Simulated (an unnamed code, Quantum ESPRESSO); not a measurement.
# Thickness dependence of 1T-ZrSe2, part 2 of 8

Wanted: polarisability and band edges of 1T-ZrSe2, layer by layer.

Quantum ESPRESSO 7.5; plane-wave DFT, LDA, GBRV ultrasoft pseudopotentials; geometry by the unnamed code with PAW datasets.

So far: The starting structure; Relaxation with the unnamed code, 1 layer.

### Step 3. Self-consistent run, 1 layer: no field

The zero-field run is the reference. tefield and dipfield are on already, so that all runs share k-points and boundary.

Level of this step: plane-wave DFT, LDA, GBRV ultrasoft pseudopotentials (Quantum ESPRESSO 7.5).

The input, n1.f0.in:

```
&control
  prefix = 'n1.f0'
  outdir = './out'
  pseudo_dir = './pseudo'
  calculation = 'scf'
  tprnfor = .true.
  tefield = .true.
  dipfield = .true.
/
&system
  ibrav = 0
  nat = 3
  ntyp = 2
  ecutwfc = 40
  ecutrho = 200
  occupations = 'smearing'
  smearing = 'fd'
  degauss = 0.004
  edir = 3
  emaxpos = 0.97
  eopreg = 0.04
  eamp = 0.0
  nbnd = 16
/
&electrons
  conv_thr = 1e-09
  mixing_beta = 0.4
  electron_maxstep = 120
  mixing_mode = 'plain'
/
ATOMIC_SPECIES
  Se  78.9710  se_lda_v1.uspp.F.UPF
  Zr  91.2240  zr_lda_v1.uspp.F.UPF
CELL_PARAMETERS angstrom
  3.80661945067971 0.00000000000000 0.00000000000000
  -1.90330972533985 3.29662914682859 0.00000000000000
  0.00000000000000 0.00000000000000 20.46334616620000
ATOMIC_POSITIONS crystal
  Se  0.666666666667 0.333333333333 0.422907482676
  Zr  0.000000000000 0.000000000000 0.500000024535
  Se  0.333333333333 0.666666666667 0.577092492789
K_POINTS automatic
  6 6 1 0 0 0
```

Started as:

```sh
$ OMP_NUM_THREADS=1 mpirun -n 4 pw.x -nk 2 -in n1.f0.in > n1.f0.out
```

What it wrote:

```text
Program PWSCF v.7.5 starts
[citation notice left out]

     Parallel version (MPI & OpenMP), running on       4 processor cores
     Number of MPI processes:                 4
     Threads/MPI process:                     1

     MPI processes distributed on     1 nodes
[...]
Current dimensions of program PWSCF are:
     Max number of different atomic species (ntypx) = 10
     Max number of k-points (npk) =  40000
     Max angular momentum in pseudopotentials (lmaxx) =  4
     Presently no symmetry can be used with electric field

     K-points division:     npool     =       2
     R & G space division:  proc/nbgrp/npool/nimage =       2
     Subspace diagonalization in iterative solution of the eigenvalue problem:
     a serial algorithm will be used

     Parallelization info
     --------------------
     sticks:   dense  smooth     PW     G-vecs:    dense   smooth      PW
     Min         360     291     93                41349    29629    5453
     Max         361     292     94                41350    29632    5466
     Sum         721     583    187                82699    59261   10919

     Using Slab Decomposition

     bravais-lattice index     =            0
     lattice parameter (alat)  =       7.1935  a.u.
     unit-cell volume          =    1732.9371 (a.u.)^3
     number of atoms/cell      =            3
     number of atomic types    =            2
     number of electrons       =        24.00
     number of Kohn-Sham states=           16
     kinetic-energy cutoff     =      40.0000  Ry
     charge density cutoff     =     200.0000  Ry
     scf convergence threshold =      1.0E-09
     mixing beta               =       0.4000
     number of iterations used =            8  plain     mixing
     Exchange-correlation= SLA  PZ   NOGX NOGC
                           (   1   1   0   0   0   0   0)

     celldm(1)=   7.193468  celldm(2)=   0.000000  celldm(3)=   0.000000
     celldm(4)=   0.000000  celldm(5)=   0.000000  celldm(6)=   0.000000

     crystal axes: (cart. coord. in units of alat)
               a(1) = (   1.000000   0.000000   0.000000 )
               a(2) = (  -0.500000   0.866025   0.000000 )
               a(3) = (   0.000000   0.000000   5.375727 )

     reciprocal axes: (cart. coord. in units 2 pi/alat)
               b(1) = (  1.000000  0.577350 -0.000000 )
               b(2) = (  0.000000  1.154701  0.000000 )
               b(3) = (  0.000000 -0.000000  0.186021 )

     PseudoPot. # 1 for Se read from file:
     ./pseudo/se_lda_v1.uspp.F.UPF
     Pseudo is Ultrasoft + core correction, Zval =  6.0
     Generated by new atomic code, or converted to UPF format
     Using radial grid of  877 points,  6 beta functions with:
                l(1) =   0
                l(2) =   0
                l(3) =   1
                l(4) =   1
                l(5) =   2
                l(6) =   2
     Q(r) pseudized with  8 coefficients,  rinner =    1.300   1.300   1.300
                                                       1.300   1.300

     PseudoPot. # 2 for Zr read from file:
     ./pseudo/zr_lda_v1.uspp.F.UPF
     Pseudo is Ultrasoft + core correction, Zval = 12.0
     Generated by new atomic code, or converted to UPF format
     Using radial grid of  887 points,  6 beta functions with:
                l(1) =   0
                l(2) =   0
                l(3) =   1
                l(4) =   1
                l(5) =   2
                l(6) =   2
     Q(r) pseudized with  6 coefficients,  rinner =    1.200   1.200   1.200
                                                       1.200   1.200

     atomic species   valence    mass     pseudopotential
     Se                6.00    78.97100     Se( 1.00)
     Zr               12.00    91.22400     Zr( 1.00)

     No symmetry found

   Cartesian axes

     site n.     atom                  positions (alat units)
         1        Se     tau(   1) = (   0.5000000   0.2886751   2.2734351  )
         2        Zr     tau(   2) = (   0.0000000   0.0000000   2.6878635  )
         3        Se     tau(   3) = (  -0.0000000   0.5773503   3.1022916  )

     number of k points=    20  Fermi-Dirac smearing, width (Ry)=  0.0040
                       cart. coord. in units 2pi/alat
        k(    1) = (   0.0000000   0.0000000   0.0000000), wk =   0.0555556
        k(    2) = (   0.0000000   0.1924501   0.0000000), wk =   0.1111111
        k(    3) = (   0.0000000   0.3849002   0.0000000), wk =   0.1111111
        k(    4) = (   0.0000000  -0.5773503   0.0000000), wk =   0.0555556
        k(    5) = (   0.1666667   0.0962250   0.0000000), wk =   0.1111111
        k(    6) = (   0.1666667   0.2886751   0.0000000), wk =   0.1111111
        k(    7) = (   0.1666667   0.4811252   0.0000000), wk =   0.1111111
        k(    8) = (   0.1666667  -0.4811252   0.0000000), wk =   0.1111111
        k(    9) = (   0.1666667  -0.2886751   0.0000000), wk =   0.1111111
        k(   10) = (   0.1666667  -0.0962250   0.0000000), wk =   0.1111111
[...]
k(   20) = (  -0.5000000  -0.8660254   0.0000000), wk =   0.0555556

     Dense  grid:    82699 G-vectors     FFT dimensions: (  36,  36, 180)

     Smooth grid:    59261 G-vectors     FFT dimensions: (  30,  30, 160)

     Initial potential from superposition of free atoms

     starting charge      23.9981, renormalised to      24.0000

     negative rho (up, down):  5.894E-02 0.000E+00

     Adding external electric field

     Computed dipole along edir(3) :
        Dipole                0.0000 Ry au,          0.0000 Debye
        Dipole field          0.0000 Ry au,

        Potential amp.       -0.0000 Ry
        Total length         37.1233 bohr

     Starting wfcs are   21 randomized atomic wfcs

     Self-consistent Calculation

     iteration #  1     ecut=    40.00 Ry     beta= 0.40
     Davidson diagonalization with overlap
     ethr =  1.00E-02,  avg # of iterations =  2.0

     Threshold (ethr) on eigenvalues was too large:
     Diagonalizing with lowered threshold

     Davidson diagonalization with overlap
     ethr =  5.34E-04,  avg # of iterations =  1.6

     negative rho (up, down):  5.969E-02 0.000E+00

     Adding external electric field

     Computed dipole along edir(3) :
        Dipole                0.0003 Ry au,          0.0008 Debye
        Dipole field          0.0000 Ry au,

        Potential amp.       -0.0002 Ry
        Total length         37.1233 bohr

     total energy              =    -185.92838112 Ry
     estimated scf accuracy    <       0.13049135 Ry

     iteration #  2     ecut=    40.00 Ry     beta= 0.40
[...]
negative rho (up, down):  6.014E-02 0.000E+00

[...]
Dipole               -0.0006 Ry au,         -0.0014 Debye
[...]
total energy              =    -185.94234975 Ry
     estimated scf accuracy    <       0.03525339 Ry

     iteration #  3     ecut=    40.00 Ry     beta= 0.40
[...]
negative rho (up, down):  6.056E-02 0.000E+00

[...]
Dipole                0.0009 Ry au,          0.0023 Debye
[...]
total energy              =    -185.94927505 Ry
     estimated scf accuracy    <       0.01040215 Ry

     iteration #  4     ecut=    40.00 Ry     beta= 0.40
[...]
negative rho (up, down):  6.099E-02 0.000E+00

[...]
Dipole               -0.0054 Ry au,         -0.0136 Debye
[...]
total energy              =    -185.94997634 Ry
     estimated scf accuracy    <       0.00104889 Ry

     iteration #  5     ecut=    40.00 Ry     beta= 0.40
[...]
negative rho (up, down):  6.100E-02 0.000E+00

[...]
Dipole                0.0020 Ry au,          0.0050 Debye
[...]
total energy              =    -185.95007201 Ry
     estimated scf accuracy    <       0.00024157 Ry

     iteration #  6     ecut=    40.00 Ry     beta= 0.40
[...]
negative rho (up, down):  6.100E-02 0.000E+00

[...]
Dipole                0.0004 Ry au,          0.0009 Debye
[...]
total energy              =    -185.95005920 Ry
     estimated scf accuracy    <       0.00010583 Ry

     iteration #  7     ecut=    40.00 Ry     beta= 0.40
[...]
negative rho (up, down):  6.099E-02 0.000E+00

[...]
Dipole               -0.0004 Ry au,         -0.0011 Debye
[...]
total energy              =    -185.95008573 Ry
     estimated scf accuracy    <       0.00000482 Ry

     iteration #  8     ecut=    40.00 Ry     beta= 0.40
[...]
negative rho (up, down):  6.099E-02 0.000E+00

[...]
Dipole               -0.0001 Ry au,         -0.0001 Debye
[...]
total energy              =    -185.95009502 Ry
     estimated scf accuracy    <       0.00000068 Ry

     iteration #  9     ecut=    40.00 Ry     beta= 0.40
[...]
negative rho (up, down):  6.099E-02 0.000E+00

[...]
Dipole                0.0001 Ry au,          0.0001 Debye
[...]
total energy              =    -185.95009510 Ry
     estimated scf accuracy    <       0.00000003 Ry

     iteration # 10     ecut=    40.00 Ry     beta= 0.40
[...]
negative rho (up, down):  6.099E-02 0.000E+00

[...]
Dipole                0.0000 Ry au,          0.0000 Debye
[...]
total energy              =    -185.95009512 Ry
     estimated scf accuracy    <       0.00000001 Ry

     iteration # 11     ecut=    40.00 Ry     beta= 0.40
[...]
negative rho (up, down):  6.099E-02 0.000E+00

[...]
Dipole                0.0000 Ry au,          0.0000 Debye
[...]
total energy              =    -185.95009513 Ry
     estimated scf accuracy    <          2.5E-09 Ry

     iteration # 12     ecut=    40.00 Ry     beta= 0.40
[...]
negative rho (up, down):  6.099E-02 0.000E+00

[...]
Dipole               -0.0000 Ry au,         -0.0001 Debye
[...]
End of self-consistent calculation

          k = 0.0000 0.0000 0.0000 (  7391 PWs)   bands (ev):

   -51.3372 -29.4233 -29.3162 -29.3162 -14.9378 -14.0639  -6.0119  -4.4916
    -4.4916  -3.1037  -1.9967  -1.9967  -0.9544  -0.9544  -0.3570   2.4883

          k = 0.0000 0.1925 0.0000 (  7425 PWs)   bands (ev):

   -51.3343 -29.4130 -29.3608 -29.3259 -14.7120 -14.0560  -5.6906  -5.0311
    -4.3750  -3.6015  -2.6778  -2.6675  -0.9887  -0.2123   0.1320   1.5457

          k = 0.0000 0.3849 0.0000 (  7416 PWs)   bands (ev):

   -51.3285 -29.4493 -29.3915 -29.3451 -14.2632 -13.9898  -5.8175  -5.2281
    -4.6505  -4.3266  -3.1067  -3.0664  -1.3933   0.3431   0.6175   2.1809

          k = 0.0000-0.5774 0.0000 (  7428 PWs)   bands (ev):

   -51.3257 -29.4924 -29.3811 -29.3547 -14.1513 -13.8097  -6.4528  -5.1152
    -4.4948  -4.4163  -3.4578  -3.0452  -1.5587   0.4952   0.8294   2.7370

          k = 0.1667 0.0962 0.0000 (  7425 PWs)   bands (ev):

   -51.3343 -29.4130 -29.3608 -29.3259 -14.7120 -14.0560  -5.6906  -5.0311
    -4.3750  -3.6015  -2.6778  -2.6675  -0.9887  -0.2123   0.1320   1.5457

          k = 0.1667 0.2887 0.0000 (  7385 PWs)   bands (ev):

   -51.3300 -29.4183 -29.3977 -29.3487 -14.3528 -14.0378  -5.3350  -5.3102
    -4.7810  -4.0928  -3.6993  -2.7740  -0.6569  -0.2501   0.6686   1.7151

[...]
the Fermi energy is    -1.7915 ev

!    total energy              =    -185.95009513 Ry
     estimated scf accuracy    <          2.2E-10 Ry
     smearing contrib. (-TS)   =      -0.00010346 Ry
     internal energy E=F+TS    =    -185.94999167 Ry

     The total energy is F=E-TS. E is the sum of the following terms:
     one-electron contribution =    -673.02937951 Ry
     hartree contribution      =     336.74753042 Ry
     xc contribution           =     -76.21896641 Ry
     ewald contribution        =     226.55082383 Ry
     electric field correction =       0.00000000 Ry

     convergence has been achieved in  12 iterations

     negative rho (up, down):  6.099E-02 0.000E+00

     Forces acting on atoms (cartesian axes, Ry/au):

     atom    1 type  1   force =    -0.00000008    0.00000008    0.02078642
     atom    2 type  2   force =    -0.00000001   -0.00000017    0.00000193
     atom    3 type  1   force =     0.00000009    0.00000008   -0.02078835

     Total force =     0.029398     Total SCF correction =     0.000047

[...]
=------------------------------------------------------------------------------=
   JOB DONE.
=------------------------------------------------------------------------------=
[key lines of the parts left out:]
Dipole field         -0.0000 Ry au,
```

Numbers from this step:

```
free energy                          : -2529.9799 eV
energy at zero smearing              : -2529.9792 eV
Fermi energy                         : -1.792 eV
dipole along the normal              : -2.08e-5 e·Å
valence top, on the run's zero       : -1.997 eV
conduction bottom, on the run's zero : -1.559 eV
gap by band count                    : 0.4380 eV
```

The run needed 12 iterations to bring the estimated error under 1e-09 Ry; the largest force on any atom, held or free, is 0.53 eV/Å.

### Step 4. Potential by pp.x, 1 layer

The vacuum level is read from the electrostatic potential (plot_num = 11), averaged over planes.

The input, n1.f0.pot.in:

```
&inputpp
  prefix = 'n1.f0'
  outdir = './out'
  filplot = 'n1.f0.pot.dat'
  plot_num = 11
/
```

Started as:

```sh
$ OMP_NUM_THREADS=1 mpirun -n 4 pp.x -in n1.f0.pot.in > n1.f0.pot.out
```

What it wrote:

```text
[banner, memory and clock lines left out]
Program POST-PROC v.7.5 starts

          URL

     ./out/n1.f0.save/

     IMPORTANT: XC functional enforced from input :
     Exchange-correlation= PZ
                           (   1   1   0   0   0   0   0)
     Any further DFT definition will be discarded
     Please, verify this is what you really want

     negative rho (up, down):  6.099E-02 0.000E+00

     Adding external electric field

     Computed dipole along edir(3) :
        Dipole               -0.0000 Ry au,         -0.0001 Debye
        Dipole field         -0.0000 Ry au,

        Potential amp.        0.0000 Ry
        Total length         37.1233 bohr

     Calling punch_plot, plot_num =  11

     Adding external electric field

     Computed dipole along edir(3) :
        Dipole               -0.0000 Ry au,         -0.0001 Debye
        Dipole field         -0.0000 Ry au,

        Potential amp.        0.0000 Ry
        Total length         37.1233 bohr

     Writing data to file  n1.f0.pot.dat
     Message from routine chdens:
     namelist plot not found or invalid, exiting
```

This step gave:

* slope of the potential above: 1.74e-5 eV/Å
* upper vacuum line continued to the top atoms, over the valence top: 5.852 eV
* slope of the potential below: -1.34e-5 eV/Å
* lower vacuum line continued to the bottom atoms, over the valence top: 5.851 eV
* vacuum level at the upper face over the valence top of the mesh: 5.852 eV
* vacuum level at the lower face over the valence top of the mesh: 5.852 eV

Electrostatic potential energy of an electron, with the sawtooth; zero at the highest filled level of the SCF mesh. Table of potential energy, planar mean by z:

| z (Å) | potential energy, planar mean (eV) |
| --- | --- |
| 0 | 5.85 |
| 2 | 5.85 |
| 4 | 5.85 |
| 6 | 5.84 |
| 8 | 0.0252 |
| 10 | -16.0 |
| 12 | -9.27 |
| 14 | 5.80 |
| 16 | 5.85 |
| 18 | 5.85 |
| 20 | 5.85 |

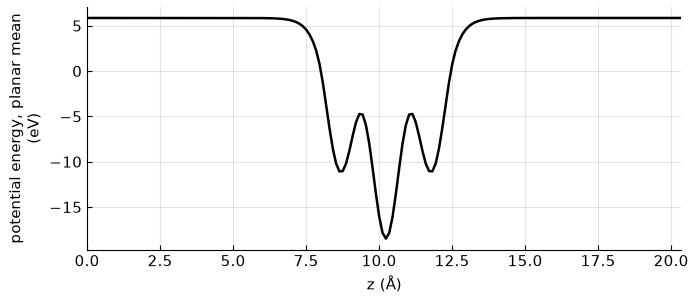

Potential energy, planar mean against z.

### Step 5. Self-consistent run, 1 layer: field 0.1 V/Å

eamp is the field in Hartree atomic units (1 a.u. = 51.42 V/Å). With dipfield on, it is the field in the vacuum beside an isolated sheet. The run starts from the density of the one before.

n1.f1.in is the input of step 3 with these lines changed:

```diff
@@ -1,3 +1,3 @@
 &control
-  prefix = 'n1.f0'
+  prefix = 'n1.f1'
   outdir = './out'
@@ -21,3 +21,3 @@
   eopreg = 0.04
-  eamp = 0.0
+  eamp = 0.00194469
   nbnd = 16
@@ -29,2 +29,3 @@
   mixing_mode = 'plain'
+  startingpot = 'file'
 /
```

Started as:

```sh
$ cp -r out/n1.f0.save out/n1.f1.save
$ OMP_NUM_THREADS=1 mpirun -n 4 pw.x -nk 2 -in n1.f1.in > n1.f1.out
```

What it wrote:

```text
[banner, memory and clock lines left out]
Program PWSCF v.7.5 starts
[...]
number of electrons       =        24.00
     number of Kohn-Sham states=           16
     kinetic-energy cutoff     =      40.0000  Ry
     charge density cutoff     =     200.0000  Ry
[...]
number of k points=    20  Fermi-Dirac smearing, width (Ry)=  0.0040
[...]
Dense  grid:    82699 G-vectors     FFT dimensions: (  36,  36, 180)
[...]
The initial density is read from file :
[...]
negative rho (up, down):  6.099E-02 0.000E+00
[...]
Starting wfcs are   21 randomized atomic wfcs
[...]
negative rho (up, down):  6.100E-02 0.000E+00
[...]
estimated scf accuracy    <       0.00986751 Ry
[...]
negative rho (up, down):  6.100E-02 0.000E+00
[...]
estimated scf accuracy    <       0.08255523 Ry
[...]
negative rho (up, down):  6.100E-02 0.000E+00
[...]
estimated scf accuracy    <       0.00012018 Ry
[...]
negative rho (up, down):  6.100E-02 0.000E+00
[...]
estimated scf accuracy    <       0.00000913 Ry
[...]
negative rho (up, down):  6.099E-02 0.000E+00
[...]
estimated scf accuracy    <       0.00000034 Ry
[...]
negative rho (up, down):  6.099E-02 0.000E+00
[...]
estimated scf accuracy    <       0.00000026 Ry
[...]
negative rho (up, down):  6.099E-02 0.000E+00
[...]
estimated scf accuracy    <       0.00000010 Ry
[...]
negative rho (up, down):  6.099E-02 0.000E+00
[...]
estimated scf accuracy    <       0.00000001 Ry
[...]
negative rho (up, down):  6.099E-02 0.000E+00
[...]
Computed dipole along edir(3) :
        Dipole                0.0683 Ry au,          0.1736 Debye
        Dipole field          0.0005 Ry au,
        E field amplitude [Ha a.u.]:  1.9447E-03
        Potential amp.        0.1076 Ry
        Total length         37.1233 bohr
[...]
the Fermi energy is    -1.7767 ev
!    total energy              =    -185.95022819 Ry
     estimated scf accuracy    <          8.3E-10 Ry
     smearing contrib. (-TS)   =      -0.00010343 Ry
     internal energy E=F+TS    =    -185.95012477 Ry
[...]
one-electron contribution =    -673.02873484 Ry
     hartree contribution      =     336.74695266 Ry
     xc contribution           =     -76.21893460 Ry
     ewald contribution        =     226.55082383 Ry
     electric field correction =      -0.00023182 Ry
     convergence has been achieved in   9 iterations
     negative rho (up, down):  6.099E-02 0.000E+00
[...]
Total force =     0.029424     Total SCF correction =     0.000138
[...]
```

Numbers from this step:

```
free energy                          : -2529.9817 eV
energy at zero smearing              : -2529.9810 eV
Fermi energy                         : -1.777 eV
dipole along the normal              : 0.03614 e·Å
valence top, on the run's zero       : -1.982 eV
conduction bottom, on the run's zero : -1.544 eV
```

### Step 6. Electrostatic potential, 1 layer

The input, n1.f1.pot.in:

```
&inputpp
  prefix = 'n1.f1'
  outdir = './out'
  filplot = 'n1.f1.pot.dat'
  plot_num = 11
/
```

Started as:

```sh
$ OMP_NUM_THREADS=1 mpirun -n 4 pp.x -in n1.f1.pot.in > n1.f1.pot.out
```

Numbers from this step:

```
slope of the potential above                                          : 0.1000 eV/Å
upper vacuum line continued to the top atoms, over the valence top    : 5.749 eV
slope of the potential below                                          : 0.09998 eV/Å
lower vacuum line continued to the bottom atoms, over the valence top : 5.955 eV
```

The slope in the vacuum is 0.100 eV/Å for an applied 0.10 V/Å, as it should be.

(Continued in part 3 of 8.)

[Logs are printed without paths, hosts, clocks, repeated set-up lines and the standing remarks that a program may print on its own settings, such as how far it seeks lower states.]

[Hosts, paths, dates, database ids (printed as entryN), source tags and the programs' standing remarks are cut or masked in the printed files.]

[Maps of the electrostatic potential energy from the unnamed code leave out the sawtooth potential of an applied field or a dipole correction, so their vacuum need not be flat; planar profiles and work functions include it.]
